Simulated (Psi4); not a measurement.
# Single-point calculation, with input and output: ZnH₂O₂

System: ZnH₂O₂, SMILES [OH][Zn][OH].
Method: wB97X-D/def2-TZVP, RKS (Psi4 1.11).

The geometry comes from this level: PBE0-D4/def2-TZVP.

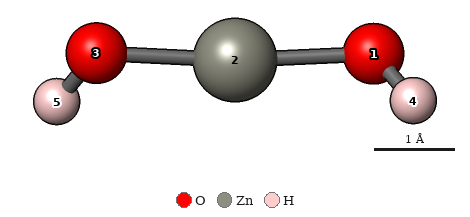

Figure 1. The input geometry (ball-and-stick view, seen on its broad side; atoms are numbered from 1 in the order of the input). Sticks mark near contacts. Bond lengths as drawn: H–O 0.96 Å and O–Zn 1.77 Å.

### Input (job.in)
```
memory 1.6 GB

molecule m {
  0 1
  O     -0.713000    -0.275500    -1.616200
  Zn     0.044300    -0.184300    -0.024000
  O      0.834800    -0.256800     1.552900
  H     -1.554400     0.177900    -1.691600
  H      1.438200     0.465000     1.737600
  symmetry c1
}

set basis def2-TZVP
set scf_type df
set soscf true

E, wfn = energy("wb97x-d", return_wfn=True)
```

Hardware: 1 thread of Intel Xeon @ 2.90GHz (Ice Lake), 16 GiB of memory available, shared host.

Launched with:
```bash
psi4 job.in job.out -n 1
```

### The program's output
```
Psi4 1.11 release

   => Loading Basis Set <=

    Name: DEF2-TZVP
    Role: ORBITAL
    Keyword: BASIS

   => WB97X-D: Empirical Dispersion <=

    Chai and Head-Gordon Dispersion Correction

        s6 =       1.000000

         ---------------------------------------------------------
                                   SCF
                              RKS Reference
                        1 Threads,   1525 MiB Core
         ---------------------------------------------------------

  ==> Geometry <==

    Molecular point group: c1
    Full point group: C1

    Geometry (in Angstrom), charge = 0, multiplicity = 1:

       Center              X                  Y                   Z               Mass
    ------------   -----------------  -----------------  -----------------  -----------------
         O           -0.760614748088    -0.074873266086    -1.590668502368    15.994914619570
         ZN          -0.003314748088     0.016326733914     0.001531497632    63.929142010000
         O            0.787185251912    -0.056173266086     1.578431497632    15.994914619570
         H           -1.602014748088     0.378526733914    -1.666068502368     1.007825032230
         H            1.390585251912     0.665626733914     1.763131497632     1.007825032230

  Running in c1 symmetry.

  Rotational constants: A =     11.92366  B =      0.15330  C =      0.15321 [cm^-1]
  Rotational constants: A = 357462.47275  B =   4595.92881  C =   4593.26810 [MHz]
  Nuclear repulsion =  178.092009488127701

  Charge       = 0
  Multiplicity = 1
  Electrons    = 48
  Nalpha       = 24
  Nbeta        = 24

  ==> Algorithm <==

  SCF Algorithm Type is DF.
  DIIS enabled.
  MOM disabled.
  Fractional occupation disabled.
  Guess Type is SAD.
  Energy threshold   = 1.00e-06
  Density threshold  = 1.00e-06
  Integral threshold = 1.00e-12

  ==> Primary Basis <==

  Basis Set: DEF2-TZVP
    Blend: DEF2-TZVP
    Number of shells: 46
    Number of basis functions: 122
    Number of Cartesian functions: 139
    Spherical Harmonics?: true
    Max angular momentum: 3

  ==> DFT Potential <==

   => LibXC <=

    Version 7.1.2

   => Composite Functional: WB97X-D <=

    wB97X-D Hyb-GGA Exchange-Correlation Functional

    Deriv               =              1
    GGA                 =           TRUE
    Meta                =          FALSE

    Exchange Hybrid     =           TRUE
    MP2 Hybrid          =          FALSE

   => Exchange-Correlation Functionals <=

    1.0000   wB97X-D range-separated functional

   => Exact (HF) Exchange <=

    0.7780            HF,LR [omega = 0.2000]
    0.2220               HF

   => LibXC Density Thresholds  <==

    XC_HYB_GGA_XC_WB97X_D:  1.00E-14

   => Molecular Quadrature <=

    Radial Scheme          =       TREUTLER
    Pruning Scheme         =           NONE
    Nuclear Scheme         =       TREUTLER

    Blocking Scheme        =         OCTREE
    BS radius alpha        =              1
    Pruning alpha          =              1
    Radial Points          =             75
    Spherical Points       =            302
    Total Points           =         109534
    Total Blocks           =            868
    Max Points             =            256
    Max Functions          =            119
    Weights Tolerance      =       1.00E-15

   => Loading Basis Set <=

    Name: (DEF2-TZVP AUX)
    Role: JKFIT
    Keyword: DF_BASIS_SCF

  ==> Integral Setup <==

  DFHelper Memory: AOs need 0.150 GiB; user supplied 0.860 GiB.
  SCF_SUBTYPE=INCORE selected. In-core MEM_DF algorithm will be used.
  Using in-core AOs.

  ==> MemDFJK: Density-Fitted J/K Matrices <==

    J tasked:                   Yes
    K tasked:                   Yes
    wK tasked:                  Yes
    Omega:                2.000E-01
    Memory [MiB]:               880
    Algorithm:                 Core
    Schwarz Cutoff:           1E-12
    Mask sparsity (%):       4.8912
    Fitting Condition:        1E-10

   => Auxiliary Basis Set <=

  Basis Set: (DEF2-TZVP AUX)
    Blend: DEF2-UNIVERSAL-JKFIT
    Number of shells: 120
    Number of basis functions: 454
    Number of Cartesian functions: 603
    Spherical Harmonics?: true
    Max angular momentum: 6

  Cached 100.0% of DFT collocation blocks in 0.258 [GiB].

  Minimum eigenvalue in the overlap matrix is 4.0594636424E-03.
  Reciprocal condition number of the overlap matrix is 7.7679537030E-04.
    Using symmetric orthogonalization.

  ==> Pre-Iterations <==

  SCF Guess: Superposition of Atomic Densities via on-the-fly atomic UHF (no occupation information).

   -------------------------
    Irrep   Nso     Nmo
   -------------------------
     A        122     122
   -------------------------
    Total     122     122
   -------------------------

  ==> Iterations <==

                           Total Energy        Delta E     RMS |[F,P]|

   @DF-RKS iter SAD: -1927.59718904060196   -1.92760e+03   0.00000e+00
   @DF-RKS iter   1: -1928.68133827595602   -1.08415e+00   3.33758e-02 DIIS/ADIIS
   @DF-RKS iter   2: -1884.28493433297422    4.43964e+01   7.55934e-02 DIIS/ADIIS
   @DF-RKS iter   3: -1930.74356001151250   -4.64586e+01   1.50938e-02 DIIS/ADIIS
   @DF-RKS iter   4: -1931.12669057535641   -3.83131e-01   2.28741e-03 DIIS/ADIIS
   @DF-RKS iter   5: -1931.14445082609882   -1.77603e-02   1.41851e-03 SOKS, nmicro=5
   @DF-RKS iter   6: -1931.15244357585834   -7.99275e-03   1.77120e-05 SOKS, nmicro=5
   @DF-RKS iter   7: -1931.15244655359152   -2.97773e-06   9.87912e-07 SOKS, nmicro=5
   @DF-RKS iter   8: -1931.15244656019081   -6.59929e-09   6.05756e-08 SOKS, nmicro=conv
  Energy and wave function converged.

  ==> Post-Iterations <==

   Electrons on quadrature grid:
      Ntotal   =   48.0000071351 ; deviation = 7.135e-06

    Orbital Energies [Eh]
    ---------------------

    Doubly Occupied:

       1A   -347.532148     2A    -42.397247     3A    -37.355268
       4A    -37.355239     5A    -37.350989     6A    -19.232359
       7A    -19.232355     8A     -4.966435     9A     -3.352091
      10A     -3.352034    11A     -3.345227    12A     -1.064409
      13A     -1.053757    14A     -0.650141    15A     -0.628376
      16A     -0.622170    17A     -0.619431    18A     -0.619425
      19A     -0.535927    20A     -0.520700    21A     -0.422566
      22A     -0.406466    23A     -0.382362    24A     -0.382336

    Virtual:

      25A      0.023582    26A      0.070339    27A      0.074095
      28A      0.117166    29A      0.176950    30A      0.212912
      31A      0.217160    32A      0.256194    33A      0.261046
      34A      0.308950    35A      0.316947    36A      0.409463
      37A      0.412697    38A      0.485303    39A      0.512870
      40A      0.545371    41A      0.562573    42A      0.619936
      43A      0.629789    44A      0.644067    45A      0.703028
      46A      0.712571    47A      0.766029    48A      0.784646
      49A      0.873675    50A      1.227204    51A      1.230843
      52A      1.249052    53A      1.254514    54A      1.358452
      55A      1.389275    56A      1.462431    57A      1.495998
      58A      1.510481    59A      1.687432    60A      1.733945
      61A      1.793980    62A      1.828884    63A      1.848333
      64A      2.069051    65A      2.140240    66A      2.183410
      67A      2.193087    68A      2.309568    69A      2.326874
      70A      2.370796    71A      2.431881    72A      2.435330
      73A      2.545024    74A      2.733511    75A      2.754047
      76A      2.776891    77A      2.784287    78A      2.906119
      79A      2.951224    80A      3.188649    81A      3.467815
      82A      3.868047    83A      3.871853    84A      4.329910
      85A      4.840747    86A      4.851411    87A      4.923975
      88A      4.924928    89A      5.207247    90A      5.213038
      91A      5.230909    92A      5.238819    93A      5.297562
      94A      5.300309    95A      5.337333    96A      5.339519
      97A      5.459875    98A      5.498670    99A      5.505618
     100A      5.559754   101A      5.559979   102A      6.271637
     103A      6.273081   104A      6.348041   105A      6.354275
     106A      6.415756   107A      6.427223   108A      6.450333
     109A      6.561671   110A      6.572214   111A      6.577382
     112A      6.577382   113A      6.581380   114A      6.598374
     115A      6.663929   116A      6.673730   117A      6.988722
     118A      7.027269   119A      7.073555   120A      7.126020
     121A     43.379927   122A     43.469267

    Final Occupation by Irrep:
              A
    DOCC [    24 ]
    NA   [    24 ]
    NB   [    24 ]

  @DF-RKS Final Energy: -1931.15244656019081

   => Energetics <=

    Nuclear Repulsion Energy =            178.0920094881277009
    One-Electron Energy =               -3046.5878456046052634
    Two-Electron Energy =                1003.1101545441035796
    DFT Exchange-Correlation Energy =     -65.7662612926318531
    Empirical Dispersion Energy =          -0.0005036951847086
    VV10 Nonlocal Energy =                  0.0000000000000000
    Total Energy =                      -1931.1524465601908105

Computation Completed

Properties will be evaluated at   0.000000,   0.000000,   0.000000 [a0]

Properties computed using the SCF density matrix

 Multipole Moments:

 ------------------------------------------------------------------------------------
     Multipole            Electronic (a.u.)      Nuclear  (a.u.)        Total (a.u.)
 ------------------------------------------------------------------------------------

 L = 1.  Multiply by 2.5417464519 to convert [e a0] to [Debye]
 Dipole X            :          0.0286763           -0.1857750           -0.1570987
 Dipole Y            :         -0.1419923            0.9176193            0.7756270
 Dipole Z            :         -0.0130346            0.0852491            0.0722145
 Magnitude           :                                                    0.7946648

 ------------------------------------------------------------------------------------

	total time  =         12 seconds =       0.20 minutes

    Psi4 run time: 0:00:12.49
```

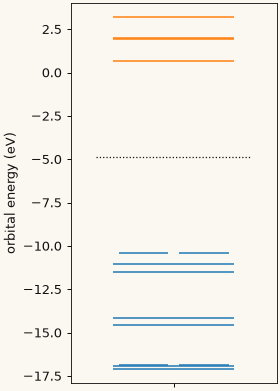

Figure 2. Orbital energies near the frontier; the dotted line parts filled from empty levels, and levels within 0.02 eV of each other stand side by side. Highest filled −10.40 eV, lowest empty 0.64 eV, 11.04 eV apart.

### Key numbers

- outcome: converged
- total energy: −1931.152447 hartree
- dispersion energy: −0.000504 hartree
- basis functions: 122
- HOMO: −10.40 eV
- LUMO: 0.64 eV
- dipole moment: 2.02 D
- wall time: 14 s
- peak memory: 0.64 GiB
